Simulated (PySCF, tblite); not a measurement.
# C4H8BN3: geometry, infrared bands and NMR shifts

What infrared bands and NMR shifts should C4H8BN3 (`C=C(C#N)CNBN`) show?

Computed with tblite 0.8.0 and PySCF 2.14.0, with density-fitted response routines of our own, on a single molecule in the gas phase. Atoms count from 0, in the outputs and in this text.

**1. Starting geometry**

16 atoms, charge 0, multiplicity 1; geometry from: force field or distance geometry start.

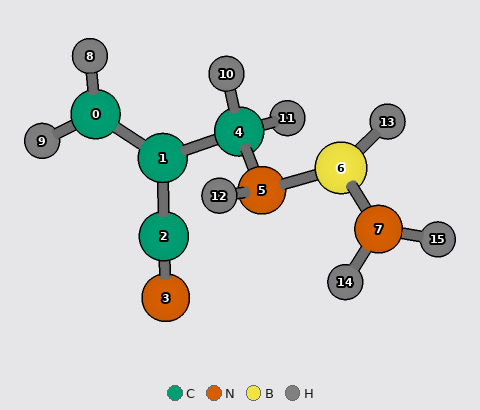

The starting geometry (carbon teal, nitrogen orange, boron yellow, hydrogen grey), atoms numbered; sticks join atoms by distance.

**2. Optimising the geometry with GFN2-xTB**

What the job is given:

```
{"job": {"kind": "relax", "xc": "GFN2-xTB", "basis": "xTB"}, "charge": 0, "multiplicity": 1}
C     -2.504600     0.033800     1.216800
C     -1.690400     0.098600     0.172500
C     -2.074300    -0.460500    -1.099800
N     -2.394700    -0.865500    -2.132300
C     -0.338700     0.697400     0.246300
N      0.630000    -0.311000    -0.097700
B      2.053300     0.234000    -0.064000
N      3.187000    -0.668100    -0.563800
H     -2.286900     0.415900     2.193000
H     -3.489800    -0.444300     1.033700
H     -0.156100     0.977200     1.309500
H     -0.241700     1.623800    -0.340900
H      0.627100    -1.120900     0.561800
H      2.272600     1.404600    -0.124900
H      2.701500    -1.473000    -1.020200
H      3.698200    -0.133000    -1.301400
```

The run is started by

```console
$ OMP_NUM_THREADS=1 python probes_run.py task.json out
```

The driver reads the jobs from task.json and runs them one after another.

Output:

```text
step      E/eV     max force
  0    -614.23799    3.714
  1    -614.69360    2.215
  2    -614.65731    7.594
  3    -615.04247    1.306
  4    -615.11199    0.658
  5    -615.22088    0.884
  6    -615.30326    0.716
  7    -615.36005    0.536
  8    -615.39102    0.431
  9    -615.41658    0.518
 10    -615.43858    0.502
 11    -615.45427    0.304
 12    -615.46332    0.221
 13    -615.47031    0.241
 14    -615.47669    0.251
 15    -615.48602    0.225
 16    -615.49225    0.211
 17    -615.49827    0.219
 18    -615.50443    0.270
 19    -615.51195    0.349
 20    -615.51945    0.261
 21    -615.52686    0.215
 22    -615.53292    0.196
 23    -615.53802    0.183
 24    -615.54229    0.163
 25    -615.54541    0.126
 26    -615.54808    0.122
 27    -615.55058    0.113
 28    -615.55273    0.132
 29    -615.55478    0.124
 30    -615.55671    0.138
 31    -615.55833    0.098
 32    -615.55956    0.097
 33    -615.56054    0.096
 34    -615.56146    0.079
 35    -615.56226    0.064
 36    -615.56284    0.068
 37    -615.56336    0.059
 38    -615.56397    0.070
 39    -615.56462    0.080
 40    -615.56517    0.052
 41    -615.56556    0.056
 42    -615.56589    0.042
 43    -615.56622    0.049
 44    -615.56653    0.046
 45    -615.56681    0.050
 46    -615.56713    0.050
 47    -615.56754    0.064
 48    -615.56806    0.065
 49    -615.56864    0.072
 50    -615.56930    0.078
 51    -615.57009    0.094
 52    -615.57118    0.101
 53    -615.57278    0.114
 54    -615.57486    0.114
 55    -615.57715    0.112
 56    -615.57936    0.122
 57    -615.58104    0.169
 58    -615.58295    0.167
 59    -615.58447    0.237
 60    -615.58755    0.149
 61    -615.58972    0.111
 62    -615.59133    0.143
 63    -615.59282    0.093
 64    -615.59412    0.132
 65    -615.59553    0.138
 66    -615.59758    0.151
 67    -615.60007    0.274
 68    -615.60297    0.141
 69    -615.60501    0.158
 70    -615.60316    0.220
 71    -615.60686    0.099
 72    -615.60739    0.091
 73    -615.60828    0.058
 74    -615.60895    0.057
 75    -615.60964    0.055
 76    -615.61003    0.067
 77    -615.61059    0.074
 78    -615.61123    0.107
 79    -615.61206    0.085
 80    -615.61285    0.100
 81    -615.61349    0.060
 82    -615.61387    0.040
 83    -615.61409    0.034
 84    -615.61430    0.032
 85    -615.61444    0.023
 86    -615.61453    0.026
 87    -615.61459    0.019
 88    -615.61466    0.027
 89    -615.61476    0.042
 90    -615.61493    0.053
 91    -615.61518    0.058
 92    -615.61545    0.066
 93    -615.61570    0.042
 94    -615.61588    0.035
 95    -615.61605    0.039
 96    -615.61624    0.040
 97    -615.61644    0.041
 98    -615.61662    0.034
 99    -615.61678    0.029
100    -615.61693    0.030
101    -615.61710    0.040
102    -615.61730    0.048
103    -615.61756    0.043
104    -615.61786    0.042
105    -615.61810    0.067
106    -615.61829    0.048
107    -615.61845    0.036
108    -615.61861    0.030
109    -615.61875    0.022
110    -615.61886    0.017
111    -615.61889    0.021
112    -615.61892    0.013
113    -615.61894    0.012
114    -615.61897    0.010
115    -615.61899    0.010
```

Along the way: (not every step is listed) (the energy doesn't fall at every step)

```
step  energy from step 0 (eV)  largest force (eV/Å)
   0                   0.0000                3.7145
   1                  -0.4556                2.2152
   2                  -0.4193                7.5936
   3                  -0.8045                1.3065
   4                  -0.8740                0.6579
   5                  -0.9829                0.8839
   6                  -1.0653                0.7157
   7                  -1.1221                0.5357
   8                  -1.1530                0.4313
  18                  -1.2664                0.2700
  28                  -1.3147                0.1316
  38                  -1.3260                0.0702
  48                  -1.3301                0.0647
  58                  -1.3450                0.1670
  68                  -1.3650                0.1414
  78                  -1.3732                0.1071
  88                  -1.3767                0.0272
  98                  -1.3786                0.0340
 108                  -1.3806                0.0298
 110                  -1.3809                0.0172
 111                  -1.3809                0.0209
 112                  -1.3809                0.0126
 113                  -1.3809                0.0124
 114                  -1.3810                0.0105
 115                  -1.3810                0.0099
```

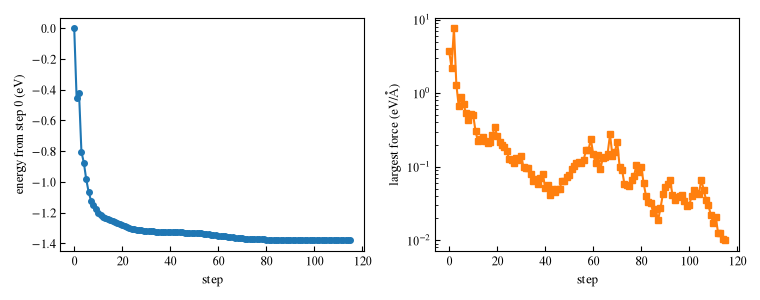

Energy and largest force along the relaxation.

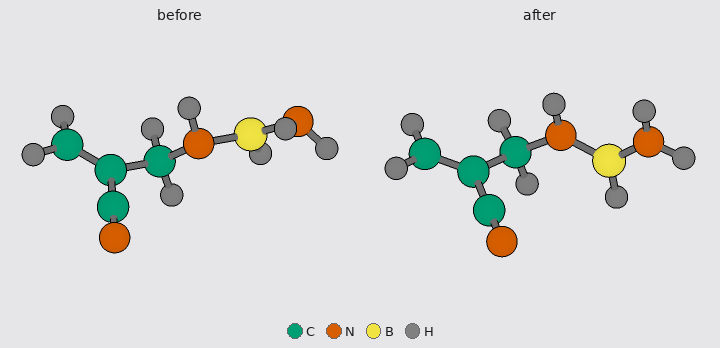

The geometry before (left) and after (right).

Close pairs (by a distance rule), those that changed most:

```
  bond  before (Å)  after (Å)  change (Å)
 B6–N7       1.533      1.398      -0.135
 N5–B6       1.524      1.408      -0.117
N7–H15       1.045      1.003      -0.042
N7–H14       1.045      1.005      -0.040
 C1–C4       1.480      1.515      +0.035
N5–H12       1.044      1.009      -0.035
 C0–H9       1.110      1.077      -0.033
 C1–C2       1.442      1.416      -0.026
```

The final coordinates are the input of the step that follows.

**3. Infrared spectrum with GFN2-xTB**

What the job is given:

```
{"job": {"kind": "ir", "xc": "GFN2-xTB", "basis": "xTB"}, "charge": 0, "multiplicity": 1}
C     -2.623460    -0.099841     1.067197
C     -1.590381     0.134915     0.261455
C     -1.642569    -0.251389    -1.099948
N     -1.684357    -0.560290    -2.202924
C     -0.292389     0.779436     0.704059
N      0.848998    -0.032015     0.374166
B      1.805888     0.234806    -0.623034
N      2.806576    -0.701072    -0.900864
H     -2.598387     0.190706     2.104378
H     -3.524547    -0.573629     0.715349
H     -0.347847     0.965334     1.785949
H     -0.181849     1.740337     0.192204
H      0.854357    -0.918947     0.856256
H      1.778601     1.258042    -1.192618
H      2.867185    -1.601509    -0.458768
H      3.516582    -0.555941    -1.594268
```

Output:

```text
mode    cm-1     km/mol
  1      26.0      3.43
  2      45.9      0.54
  3     116.6      8.27
  4     149.0      3.03
  5     232.2      3.39
  6     247.3      2.77
  7     320.0      2.81
  8     341.6      3.62
  9     433.6    165.05
 10     461.7      1.86
 11     498.6     25.52
 12     544.1     15.34
 13     583.7    155.30
 14     636.7     12.75
 15     712.8      0.64
 16     794.2      2.04
 17     813.9     17.10
 18     818.4     13.79
 19     904.0     27.48
 20     941.5      7.50
 21     948.4      7.25
 22    1033.4     12.36
 23    1086.1     37.17
 24    1165.6     10.67
 25    1219.2     21.44
 26    1242.9      5.62
 27    1294.6    102.49
 28    1321.1     36.34
 29    1400.4      4.85
 30    1450.0     51.22
 31    1456.1    366.54
 32    1545.5    169.49
 33    1666.8      8.62
 34    2374.9    131.57
 35    2620.5    168.96
 36    2879.5     67.26
 37    2954.9     22.75
 38    3101.3      8.42
 39    3130.0     21.81
 40    3438.9     10.38
 41    3507.9      4.43
 42    3559.7      2.11
```

Which atoms move in the most intense modes:

```
cm⁻¹  km/mol                                 atoms
 434   165.1           H15 64 %, H14 19 %, N7 15 %
 584   155.3                     H12 65 %, N5 12 %
1295   102.5           H10 44 %, B6 15 %, H12 14 %
1456   366.5  B6 28 %, N5 28 %, H12 16 %, H10 11 %
1546   169.5           H14 39 %, H15 38 %, N7 16 %
2375   131.6                      C2 60 %, N3 39 %
2620   169.0                              H13 92 %
2880    67.3                              H10 93 %
```

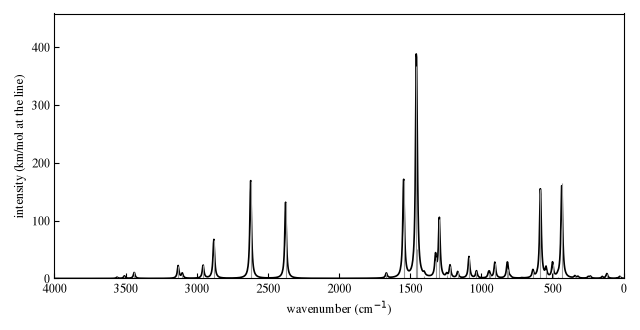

The infrared spectrum from these modes, unscaled. Lines are broadened to a width of 14 cm⁻¹ (Lorentzian).

**4. Nuclear shieldings: PBE0/pcSseg-1**

The job, as its differences from that of step 3:

```diff
@@ -1,2 +1,2 @@
-{"job": {"kind": "ir", "xc": "GFN2-xTB", "basis": "xTB"}, "charge": 0, "multiplicity": 1}
+{"job": {"kind": "nmr", "xc": "PBE0", "basis": "pcSseg-1"}, "charge": 0, "multiplicity": 1}
 C     -2.623460    -0.099841     1.067197
```

Level: GIAO PBE0/pcSseg-1 NMR shielding, non-relativistic, gas phase.

Output:

```text
coarse grid: 13576 points
cycle   1  E = -345.8065739056  dE =  1.090e+00  |g| = 5.842e-01  |ddm| = 3.647e+00
cycle   2  E = -345.6760549919  dE =  1.305e-01  |g| = 9.848e-01  |ddm| = 1.306e+00
cycle   3  E = -345.8776989825  dE = -2.016e-01  |g| = 2.316e-01  |ddm| = 8.969e-01
cycle   4  E = -345.8891737573  dE = -1.147e-02  |g| = 5.296e-02  |ddm| = 1.922e-01
cycle   5  E = -345.8897072279  dE = -5.335e-04  |g| = 1.660e-02  |ddm| = 5.134e-02
cycle   6  E = -345.8897708506  dE = -6.362e-05  |g| = 1.693e-03  |ddm| = 1.457e-02
cycle   7  E = -345.8897714170  dE = -5.664e-07  |g| = 7.377e-04  |ddm| = 1.928e-03
final grid: 131992 points
cycle   8  E = -345.9306851504  dE = -3.733e-05  |g| = 8.432e-03  |ddm| = 3.208e-02
cycle   9  E = -345.9306799724  dE =  5.178e-06  |g| = 9.933e-03  |ddm| = 1.462e-02
cycle  10  E = -345.9307016944  dE = -2.172e-05  |g| = 1.279e-03  |ddm| = 7.663e-03
cycle  11  E = -345.9307020491  dE = -3.547e-07  |g| = 3.887e-04  |ddm| = 1.134e-03
cycle  12  E = -345.9307020779  dE = -2.882e-08  |g| = 1.768e-04  |ddm| = 3.816e-04
cycle  13  E = -345.9307020837  dE = -5.822e-09  |g| = 7.127e-05  |ddm| = 1.679e-04
cycle  14  E = -345.9307020849  dE = -1.168e-09  |g| = 1.436e-05  |ddm| = 6.743e-05
cycle  15  E = -345.9307020850  dE = -4.638e-11  |g| = 4.683e-06  |ddm| = 1.398e-05
converged SCF energy = -345.9307020850

GIAO shielding tensors (ppm)
atom      isotropic    diamagn.    paramagn.     s11        s22        s33       span
  0 C       51.103     248.449    -197.346    -68.418     62.977    158.751    227.169
  1 C       51.076     261.733    -210.657    -66.165     74.843    144.551    210.717
  2 C       64.014     259.941    -195.927    -54.255    -45.380    291.677    345.932
  3 N      -53.106     341.813    -394.920   -206.653   -188.556    235.890    442.544
  4 C      130.822     241.640    -110.818    109.672    133.124    149.671     39.999
  5 N      173.784     324.025    -150.240    115.193    187.392    218.768    103.575
  6 B       76.049     197.672    -121.622     45.150     74.503    108.496     63.346
  7 N      198.068     317.141    -119.074    138.901    212.278    243.024    104.123
  8 H       25.746      29.727      -3.981     22.014     25.341     29.882      7.868
  9 H       25.665      27.849      -2.185     21.743     24.860     30.392      8.649
 10 H       27.941      30.590      -2.649     22.878     27.838     33.107     10.229
 11 H       27.730      29.979      -2.249     24.374     27.518     31.298      6.924
 12 H       29.636      36.165      -6.529     23.408     30.700     34.800     11.392
 13 H       27.567      32.316      -4.749     26.087     27.642     28.972      2.885
 14 H       29.438      32.330      -2.892     23.844     27.419     37.051     13.207
 15 H       29.065      29.515      -0.450     23.572     25.314     38.310     14.737
```

It took 25 s on 1 thread of Arm Neoverse V2, shared host; peak memory 0.78 GiB.

Shifts follow as δ = σ(reference) − σ, with reference shieldings (ppm) from runs at the same level and on the same kind of geometry: 1H TMS 31.72, 13C TMS 186.9, 15N NH3 267.7, 11B BF3·OEt2 100.1. The references are single molecules in the gas phase, so shifts against H2O, NH3, PH3, H3PO4 or CFCl3 are not on the usual liquid scales and can be off by tens of ppm. Atoms listed in one row are averaged.

```
   atoms                                 environment  σ (ppm)  δ (ppm)  δ scaled to CDCl3
      C1             fully substituted alkene carbon     51.1    135.8              130.7
      C0                        terminal =CH2 carbon     51.1    135.8              130.6
      C2                              nitrile carbon     64.0    122.9              118.0
      C4                 allylic sp3 CH2 bonded to N    130.8     56.1               52.8
      H9          hydrogen on a terminal =CH2 carbon    25.66     6.05               5.81
      H8          hydrogen on a terminal =CH2 carbon    25.75     5.97               5.73
     H13           hydrogen on a boron bonded to 2 N    27.57     4.15                  –
H10, H11  hydrogen on an allylic sp3 CH2 bonded to N    27.84     3.88               3.76
H14, H15          hydrogen on a nitrogen bonded to B    29.25     2.47                  –
     H12       hydrogen on a nitrogen bonded to C, B    29.64     2.08                  –
      N3                            nitrile nitrogen    -53.1    320.8                  –
      N5                  nitrogen bonded to C, B, H    173.8     93.9                  –
      N7                   nitrogen bonded to B, 2 H    198.1     69.7                  –
      B6                      boron bonded to 2 N, H     76.0     24.0                  –
```

The scaled column applies a straight-line fit of computed shieldings to shifts measured in CDCl3 (root-mean-square error 0.16 ppm for H, 1.9 ppm for C).

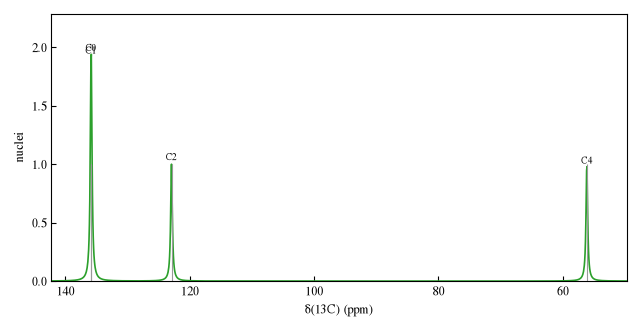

13C lines at the computed shifts, without couplings. Lines are broadened to a width of 0.32 ppm (Lorentzian).

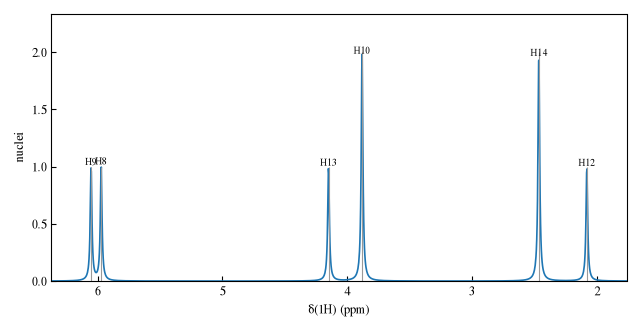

1H lines at the computed shifts, without couplings. Lines are broadened to a width of 0.02 ppm (Lorentzian).

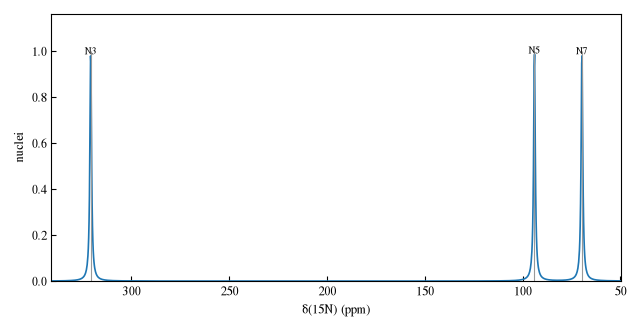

15N lines at the computed shifts, without couplings. Lines are broadened to a width of 1 ppm (Lorentzian).

Charges from the same density, by scheme (e):

```
atoms  Mulliken    IAO  Hirshfeld  ESP fit
   C0      0.00  -0.28      -0.07    -0.44
   C1     -0.42  -0.04       0.02    -0.03
   C2      0.18   0.14       0.08     0.42
   N3     -0.25  -0.24      -0.22    -0.47
   C4      0.14  -0.13      -0.01    -0.02
   N5     -0.53  -0.42      -0.19    -0.62
   B6      0.35   0.14       0.12     0.47
   N7     -0.48  -0.58      -0.26    -1.02
```

IAO charges:

C0 -0.28; C1 -0.04; C2 0.14; N3 -0.24; C4 -0.13; N5 -0.42; B6 0.14; N7 -0.58; H8 0.16; H9 0.17; H10 0.14; H11 0.16; H12 0.25; H13 -0.01; H14 0.26; H15 0.27

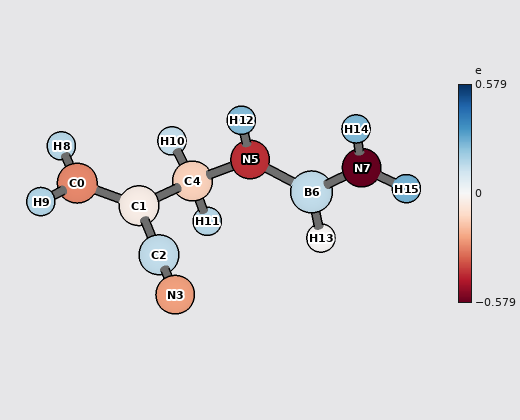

IAO charges, as colours on the atoms.

Mayer bond orders: C0–C1 1.92, C1–C2 1.01, C2–N3 3.01, C1–C4 1.00, C4–N5 1.01, N5–B6 1.14, B6–N7 1.27.

The fields below are evaluated on a grid from the run's orbitals.

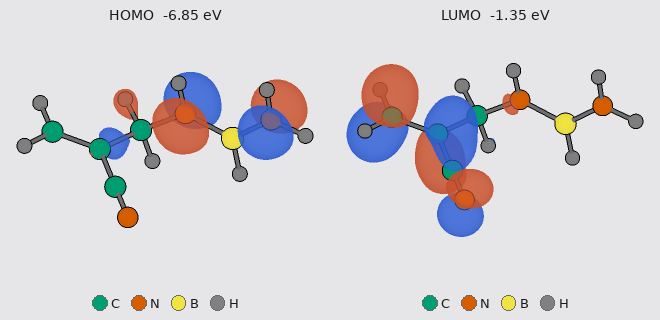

PBE0/pcSseg-1 orbitals near the gap, drawn at the value that encloses 70 % of each; the two colours are the two signs.

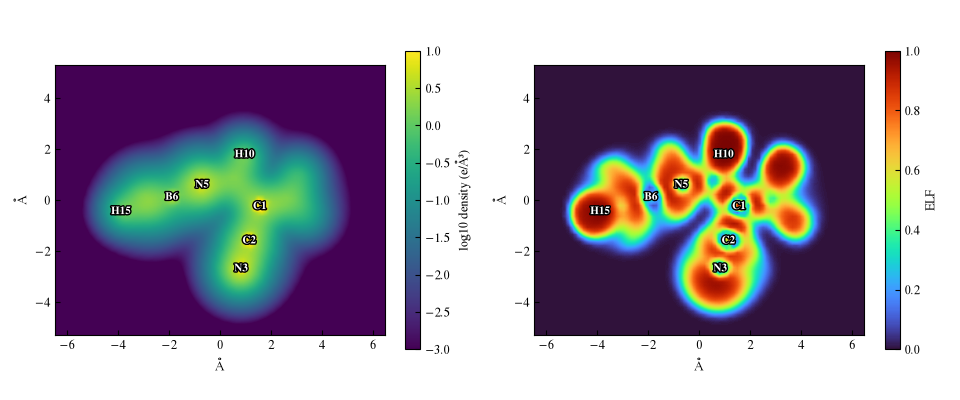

Density (left) and ELF (right) in a plane through or near 7 of the atoms.

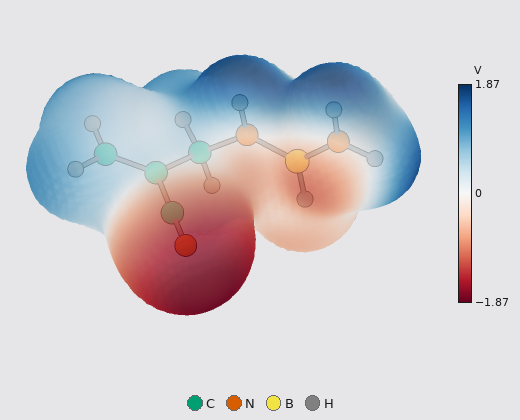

The potential that a unit positive charge feels on the 0.002 e/bohr³ surface, from -1.87 V near N3 to 1.64 V near H12.

**5. Summary of results**

| quantity | value |
| --- | --- |
| strongest single infrared mode (GFN2-xTB) | 1456 cm⁻¹, 367 km/mol |
| zero-point energy (GFN2-xTB) | 77.2 kcal/mol |
| 13C shifts against TMS (PBE0/pcSseg-1) | 135.8, 135.8, 122.9, 56.1 ppm |
| 1H shifts against TMS (PBE0/pcSseg-1, means over atoms taken as alike) | 6.05, 5.97, 4.15, 3.88, 2.47, 2.08 ppm |
| 15N shifts against NH3 (PBE0/pcSseg-1) | 320.8, 93.9, 69.7 ppm |
| 11B shifts against BF3·OEt2 (PBE0/pcSseg-1) | 24.0 ppm |
| surface potential, least and greatest | -1.87 V and 1.64 V |

The optimisation took 115 steps and gained 1.381 eV; among the close pairs (by a distance rule), B6–N7 changed most, from 1.533 to 1.398 Å. No mode is imaginary among the 42: a minimum at this level. The strongest single mode, at 1456 cm⁻¹, is carried by B6, N5, H12, H10. GFN2-xTB is a fitted tight-binding method: band positions and strengths are rough. Its intensities can rank the bands wrongly. At PBE0/pcSseg-1: The largest span, 443 ppm, is at N3, where the paramagnetic term is -395 ppm. At PBE0/pcSseg-1, counted by nearest atom on the grid, the HOMO lies on N5, N7 about 36 % each, the LUMO on C0 29 %; C1 23 %.
